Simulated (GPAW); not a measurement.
# Eigenchannels: C₈ chain between two W chains

The transmission of a C₈ chain between two W chains is taken apart here into eigenchannels, independent ways through the junction (PBE in GPAW, DZP basis). They are numbered by size at each energy, so that one number can stand for different waves at different energies. Spin–orbit coupling is left out. Both spins are treated alike.

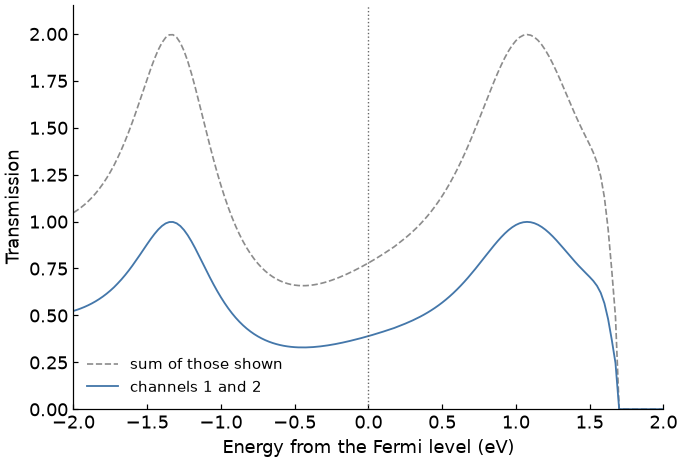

At the Fermi level channel 1, channel 2 and channel 3 pass 0.39, 0.39 and 0.00 of an electron wave for each spin. In this window channel 2 passes more than a tenth only up to 1.68 eV. The leads are straight, evenly spaced chains, which a free chain of such atoms needn't be.

Values given without a source come from calculations.

Run time: 5.9 min on 1 thread of Arm Neoverse V1, shared host (GPAW, transmission, PBE, LCAO, W2C, 24 atoms, k-mesh 1×1×2, basis dzp, transverse mesh 1×1).
